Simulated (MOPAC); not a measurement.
## Geometry relaxation, with input and output: CH5AlF2Si (charge +1) (part 1 of 2)

The run: geometry relaxation of CH5AlF2Si, charge +1, multiplicity 2. Method and program: PM6-D3, unrestricted, dispersion D3 (MOPAC 23.2.5).

The geometry was optimised with PM6-D3.

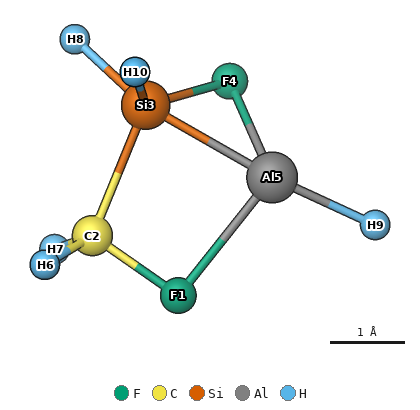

*The input geometry (ball-and-stick view, seen on its broad side; atoms are numbered from 1 in the order of the input). Sticks mark near contacts.*

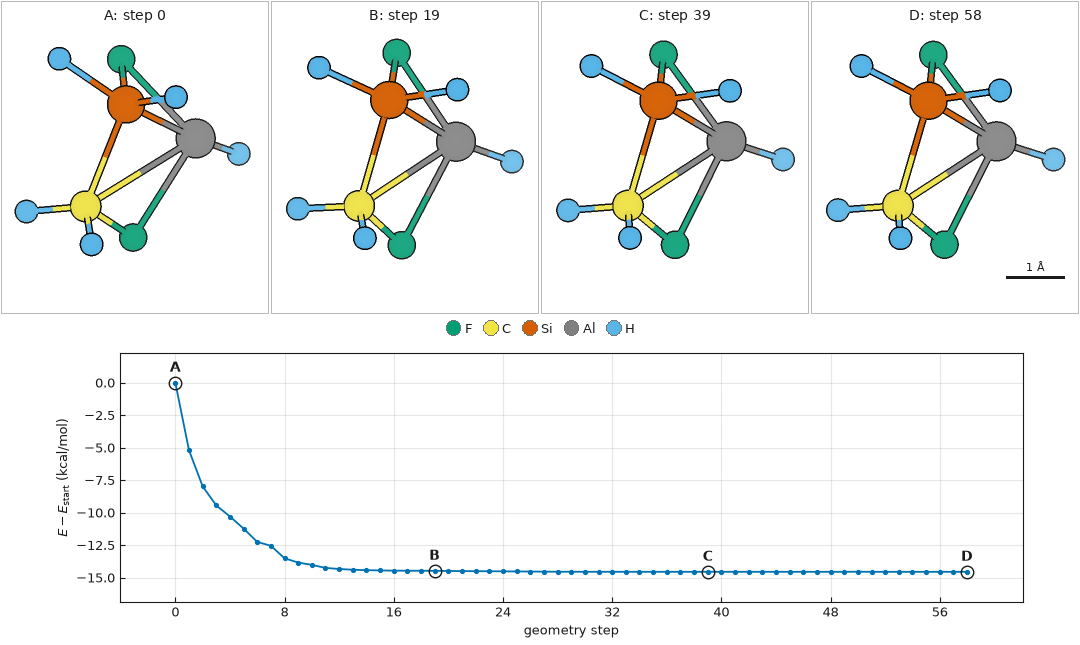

*Frames of the relaxation (ball-and-stick view, seen at a tilt) above the curves, on which the letters mark them (steps are counted from 0).*

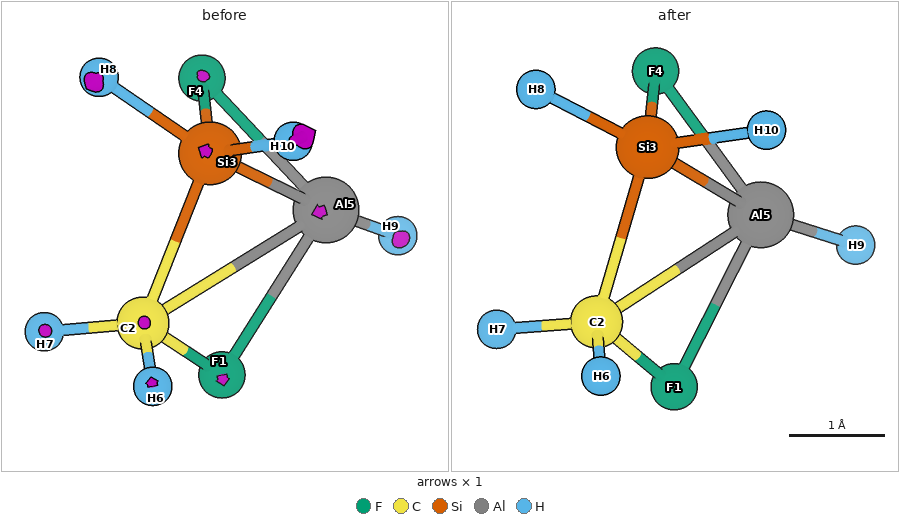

*Before (left) and after (right) the relaxation, at one scale (ball-and-stick view, seen at a tilt). The pink arrows give the displacements, at true length.*

Over 58 geometry steps the energy falls by 14.5 kcal/mol. The largest force component goes from 2.9 to 0.00093 eV/Å. H10 moves most after the best rigid fit: 0.43 Å. Largest moves by element: H 0.43 Å, Al 0.17 Å, Si 0.16 Å, F 0.13 Å, C 0.11 Å. Among the contacts that change: C2–Al5 2.576 → 2.338 Å, Si3–Al5 1.977 → 2.022 Å, F4–Al5 1.909 → 1.877 Å, F1–Al5 2.064 → 2.033 Å. Among the angles that change: F4–Si3–H10 135.0° → 112.7°, Al5–Si3–H10 104.3° → 87.0°, F4–Si3–H8 88.4° → 102.4°. (Atoms are counted from 1 in the order of the input.)

The input and output of the run follow.

### The input (ch5alf2si.mop)
```
DOUBLET UHF CYCLES=300 CHARGE=1 GNORM=0.05 DISP PM6-D3 AUX(PRECISION=6) THREADS=1
CH5AlF2Si optimise

F      0.594770 1    -1.265338 1     1.040668 1
C     -0.750668 1    -1.175829 1     0.593408 1
Si    -0.692741 1     0.328423 1    -0.619300 1
F      0.501486 1    -0.031814 1    -1.855510 1
Al     1.220354 1     0.321039 1    -0.122097 1
H     -1.372647 1    -1.040372 1     1.500544 1
H     -0.994817 1    -2.163833 1     0.158696 1
H     -1.747769 1     0.031035 1    -1.609815 1
H      2.790310 1     0.158159 1    -0.055687 1
H     -1.227810 1     1.573585 1    -0.004281 1
```

Command:
```bash
mopac ch5alf2si.mop
```

### The program's output
```
MOPAC v23.2.5
PM6-D3 CALCULATION RESULTS

 *  PM6-D3     - CORRECT DISPERSION USING D3 METHOD
 *  DOUBLET    - SPIN STATE DEFINED AS A DOUBLET
 *  UHF        - UNRESTRICTED HARTREE-FOCK CALCULATION
 *
 *
 *
 *                 CHARGE ON SYSTEM = +1
 *
 *
 *
 *  THREADS=1  - MULTI-THREADING NOT USED
 *  CYCLES=    - DO A MAXIMUM OF 300 STEPS
 *  GNORM      - EXIT WHEN GRADIENT NORM DROPS BELOW 0.050
 *  AUX        - OUTPUT AUXILIARY INFORMATION
 *  DISP       - PRINT DISPERSION AND HYDROGEN BOND ENERGIES
DOUBLET UHF CYCLES=300 CHARGE=1 GNORM=0.05 DISP PM6-D3 AUX(PRECISION=6) THREADS=1
 CH5AlF2Si optimise

   ATOM   CHEMICAL          X               Y               Z
  NUMBER   SYMBOL      (ANGSTROMS)     (ANGSTROMS)     (ANGSTROMS)

     1       F          0.59477000  *  -1.26533800  *   1.04066800  *
     2       C         -0.75066800  *  -1.17582900  *   0.59340800  *
     3      Si         -0.69274100  *   0.32842300  *  -0.61930000  *
     4       F          0.50148600  *  -0.03181400  *  -1.85551000  *
     5      Al          1.22035400  *   0.32103900  *  -0.12209700  *
     6       H         -1.37264700  *  -1.04037200  *   1.50054400  *
     7       H         -0.99481700  *  -2.16383300  *   0.15869600  *
     8       H         -1.74776900  *   0.03103500  *  -1.60981500  *
     9       H          2.79031000  *   0.15815900  *  -0.05568700  *
    10       H         -1.22781000  *   1.57358500  *  -0.00428100  *

          CARTESIAN COORDINATES

    NO.       ATOM           X           Y           Z

     1         F          0.5948     -1.2653      1.0407
     2         C         -0.7507     -1.1758      0.5934
     3        Si         -0.6927      0.3284     -0.6193
     4         F          0.5015     -0.0318     -1.8555
     5        Al          1.2204      0.3210     -0.1221
     6         H         -1.3726     -1.0404      1.5005
     7         H         -0.9948     -2.1638      0.1587
     8         H         -1.7478      0.0310     -1.6098
     9         H          2.7903      0.1582     -0.0557
    10         H         -1.2278      1.5736     -0.0043

           Empirical Formula: C H5 F2 Si Al  =    10 atoms

      MOLECULAR POINT GROUP   :   C1

 DOUBLET STATE CALCULATION

          UHF CALCULATION, NO. OF ALPHA ELECTRONS =   15
                           NO. OF BETA  ELECTRONS =   14

          Geometry optimization using EF

          DIAGONAL MATRIX USED AS START HESSIAN

 CYCLE:     1 TIME:   0.023 TIME LEFT:  2.00D  GRAD.:    96.798 HEAT: 0.7036435
 CYCLE:     2 TIME:   0.016 TIME LEFT:  2.00D  GRAD.:    62.472 HEAT: -4.488150
 CYCLE:     3 TIME:   0.008 TIME LEFT:  2.00D  GRAD.:    61.148 HEAT: -7.268306
 CYCLE:     4 TIME:   0.016 TIME LEFT:  2.00D  GRAD.:    30.412 HEAT: -8.736857
 CYCLE:     5 TIME:   0.008 TIME LEFT:  2.00D  GRAD.:    21.329 HEAT: -9.588834
 CYCLE:     6 TIME:   0.008 TIME LEFT:  2.00D  GRAD.:    21.940 HEAT: -10.51825
 CYCLE:     7 TIME:   0.008 TIME LEFT:  2.00D  GRAD.:    20.828 HEAT: -11.54236
 CYCLE:     8 TIME:   0.008 TIME LEFT:  2.00D  GRAD.:    46.304 HEAT: -11.84273
 CYCLE:     9 TIME:   0.016 TIME LEFT:  2.00D  GRAD.:    23.458 HEAT: -12.80488
 CYCLE:    10 TIME:   0.008 TIME LEFT:  2.00D  GRAD.:    10.774 HEAT: -13.13393
 CYCLE:    11 TIME:   0.008 TIME LEFT:  2.00D  GRAD.:     7.963 HEAT: -13.31015
 CYCLE:    12 TIME:   0.008 TIME LEFT:  2.00D  GRAD.:    11.307 HEAT: -13.54444
 CYCLE:    13 TIME:   0.008 TIME LEFT:  2.00D  GRAD.:     9.089 HEAT: -13.62644
 CYCLE:    14 TIME:   0.008 TIME LEFT:  2.00D  GRAD.:     4.040 HEAT: -13.68455
 CYCLE:    15 TIME:   0.008 TIME LEFT:  2.00D  GRAD.:     3.081 HEAT: -13.71919
 CYCLE:    16 TIME:   0.008 TIME LEFT:  2.00D  GRAD.:     2.924 HEAT: -13.73653
 CYCLE:    17 TIME:   0.000 TIME LEFT:  2.00D  GRAD.:     1.854 HEAT: -13.75675
 CYCLE:    18 TIME:   0.008 TIME LEFT:  2.00D  GRAD.:     1.296 HEAT: -13.76043
 CYCLE:    19 TIME:   0.008 TIME LEFT:  2.00D  GRAD.:     1.175 HEAT: -13.76413
 CYCLE:    20 TIME:   0.008 TIME LEFT:  2.00D  GRAD.:     1.538 HEAT: -13.76917
 CYCLE:    21 TIME:   0.008 TIME LEFT:  2.00D  GRAD.:     2.085 HEAT: -13.77853
 CYCLE:    22 TIME:   0.008 TIME LEFT:  2.00D  GRAD.:     2.318 HEAT: -13.78987
 CYCLE:    23 TIME:   0.008 TIME LEFT:  2.00D  GRAD.:     1.677 HEAT: -13.79540
 CYCLE:    24 TIME:   0.008 TIME LEFT:  2.00D  GRAD.:     2.763 HEAT: -13.80215
 CYCLE:    25 TIME:   0.008 TIME LEFT:  2.00D  GRAD.:     1.515 HEAT: -13.80937
 CYCLE:    26 TIME:   0.008 TIME LEFT:  2.00D  GRAD.:     0.906 HEAT: -13.81585
 CYCLE:    27 TIME:   0.008 TIME LEFT:  2.00D  GRAD.:     1.085 HEAT: -13.82335
 CYCLE:    28 TIME:   0.008 TIME LEFT:  2.00D  GRAD.:     1.198 HEAT: -13.83274
 CYCLE:    29 TIME:   0.008 TIME LEFT:  2.00D  GRAD.:     1.094 HEAT: -13.83802
 CYCLE:    30 TIME:   0.008 TIME LEFT:  2.00D  GRAD.:     0.775 HEAT: -13.83999
 CYCLE:    31 TIME:   0.008 TIME LEFT:  2.00D  GRAD.:     0.520 HEAT: -13.84211
 CYCLE:    32 TIME:   0.008 TIME LEFT:  2.00D  GRAD.:     0.389 HEAT: -13.84273
 CYCLE:    33 TIME:   0.008 TIME LEFT:  2.00D  GRAD.:     0.363 HEAT: -13.84316
 CYCLE:    34 TIME:   0.008 TIME LEFT:  2.00D  GRAD.:     0.394 HEAT: -13.84340
 CYCLE:    35 TIME:   0.000 TIME LEFT:  2.00D  GRAD.:     0.310 HEAT: -13.84361
 CYCLE:    36 TIME:   0.008 TIME LEFT:  2.00D  GRAD.:     0.287 HEAT: -13.84387
 CYCLE:    37 TIME:   0.008 TIME LEFT:  2.00D  GRAD.:     0.197 HEAT: -13.84398
 CYCLE:    38 TIME:   0.008 TIME LEFT:  2.00D  GRAD.:     0.146 HEAT: -13.84410
 CYCLE:    39 TIME:   0.008 TIME LEFT:  2.00D  GRAD.:     0.146 HEAT: -13.84418
 CYCLE:    40 TIME:   0.008 TIME LEFT:  2.00D  GRAD.:     0.481 HEAT: -13.84300
 CYCLE:    41 TIME:   0.008 TIME LEFT:  2.00D  GRAD.:     0.124 HEAT: -13.84433
 CYCLE:    42 TIME:   0.008 TIME LEFT:  2.00D  GRAD.:     0.126 HEAT: -13.84430
 CYCLE:    43 TIME:   0.008 TIME LEFT:  2.00D  GRAD.:     0.113 HEAT: -13.84434
 CYCLE:    44 TIME:   0.008 TIME LEFT:  2.00D  GRAD.:     0.342 HEAT: -13.84443
 CYCLE:    45 TIME:   0.000 TIME LEFT:  2.00D  GRAD.:     0.164 HEAT: -13.84454
 CYCLE:    46 TIME:   0.008 TIME LEFT:  2.00D  GRAD.:     0.097 HEAT: -13.84457
 CYCLE:    47 TIME:   0.008 TIME LEFT:  2.00D  GRAD.:     0.104 HEAT: -13.84465
 CYCLE:    48 TIME:   0.008 TIME LEFT:  2.00D  GRAD.:     0.296 HEAT: -13.84499
 CYCLE:    49 TIME:   0.008 TIME LEFT:  2.00D  GRAD.:     0.152 HEAT: -13.84501
 CYCLE:    50 TIME:   0.008 TIME LEFT:  2.00D  GRAD.:     0.133 HEAT: -13.84508
 CYCLE:    51 TIME:   0.008 TIME LEFT:  2.00D  GRAD.:     2.050 HEAT: -13.83611
 CYCLE:    52 TIME:   0.008 TIME LEFT:  2.00D  GRAD.:     0.222 HEAT: -13.84566
 CYCLE:    53 TIME:   0.008 TIME LEFT:  2.00D  GRAD.:     0.359 HEAT: -13.84537
 CYCLE:    54 TIME:   0.008 TIME LEFT:  2.00D  GRAD.:     0.200 HEAT: -13.84551
 CYCLE:    55 TIME:   0.008 TIME LEFT:  2.00D  GRAD.:     0.067 HEAT: -13.84553
 CYCLE:    56 TIME:   0.008 TIME LEFT:  2.00D  GRAD.:     0.053 HEAT: -13.84555
 CYCLE:    57 TIME:   0.008 TIME LEFT:  2.00D  GRAD.:     0.423 HEAT: -13.84540
 CYCLE:    58 TIME:   0.008 TIME LEFT:  2.00D  GRAD.:     0.078 HEAT: -13.84562
 CYCLE:    59 TIME:   0.000 TIME LEFT:  2.00D  GRAD.:     0.045 HEAT: -13.84562

     GRADIENT =  0.04511 IS LESS THAN CUTOFF =  0.05000

 -------------------------------------------------------------------------------
 DOUBLET UHF CYCLES=300 CHARGE=1 GNORM=0.05 DISP PM6-D3 AUX(PRECISION=6) THREADS=1
 CH5AlF2Si optimise

     GEOMETRY OPTIMISED USING EIGENVECTOR FOLLOWING (EF).
     SCF FIELD WAS ACHIEVED

                              PM6-D3 CALCULATION

          FINAL HEAT OF FORMATION =        -13.84562 KCAL/MOL =     -57.93007 KJ/MOL

          TOTAL ENERGY            =     -28900.79626 KCAL/MOL = ELECTRONIC ENERGY + CORE-CORE REPULSION
          ENERGY OF ATOMS         =      28888.74729 KCAL/MOL
                              SUM =        -12.04897 KCAL/MOL
          DISPERSION ENERGY       =         -1.75747 KCAL/MOL
          H-BOND ENERGY           =         -0.03918 KCAL/MOL
                              SUM =        -13.84562 KCAL/MOL = FINAL HEAT OF FORMATION

          TOTAL ENERGY            =      -1253.25714 EV
          ELECTRONIC ENERGY       =      -3225.49473 EV
          CORE-CORE REPULSION     =       1972.23759 EV
          COSMO AREA              =        127.08 SQUARE ANGSTROMS
          COSMO VOLUME            =        123.58 CUBIC ANGSTROMS

          GRADIENT NORM           =          0.04511          =       0.01427 PER ATOM
          IONIZATION POTENTIAL    =         13.629239 EV
          ALPHA SOMO LUMO (EV)    =        -13.629 -4.755
          BETA  SOMO LUMO (EV)    =        -15.831 -7.665
          NO. OF ALPHA ELECTRONS  =         15
          NO. OF BETA  ELECTRONS  =         14
          MOLECULAR WEIGHT        =        110.1143         POINT GROUP:  C1

          MOLECULAR DIMENSIONS (Angstroms)

            Atom       Atom       Distance
            H     9    H     8     4.96779
            H     7    H    10     3.85697
            H     6    F     4     3.61296

          SCF CALCULATIONS        =         62

          WALL-CLOCK TIME         =      0.484 SECONDS
          COMPUTATION TIME        =      0.471 SECONDS

   ATOM   CHEMICAL          X               Y               Z
  NUMBER   SYMBOL      (ANGSTROMS)     (ANGSTROMS)     (ANGSTROMS)

     1       F          0.64346262  *  -1.29603494  *   1.16383354  *
     2       C         -0.62601684  *  -1.15845020  *   0.56651976  *
     3      Si         -0.78008615  *   0.31361625  *  -0.70564600  *
     4       F          0.48297384  *   0.08619964  *  -1.86994288  *
     5      Al          1.15121624  *   0.19739786  *  -0.11950660  *
     6       H         -1.36464376  *  -0.97282758  *   1.39439737  *
     7       H         -0.88015663  *  -2.15198453  *   0.11521459  *
     8       H         -1.97505042  *   0.00402593  *  -1.47708884  *
     9       H          2.71406592  *   0.25627769  *   0.14386521  *
    10       H         -0.78949352  *   1.70187332  *  -0.12378709  *

                             CARTESIAN COORDINATES
```
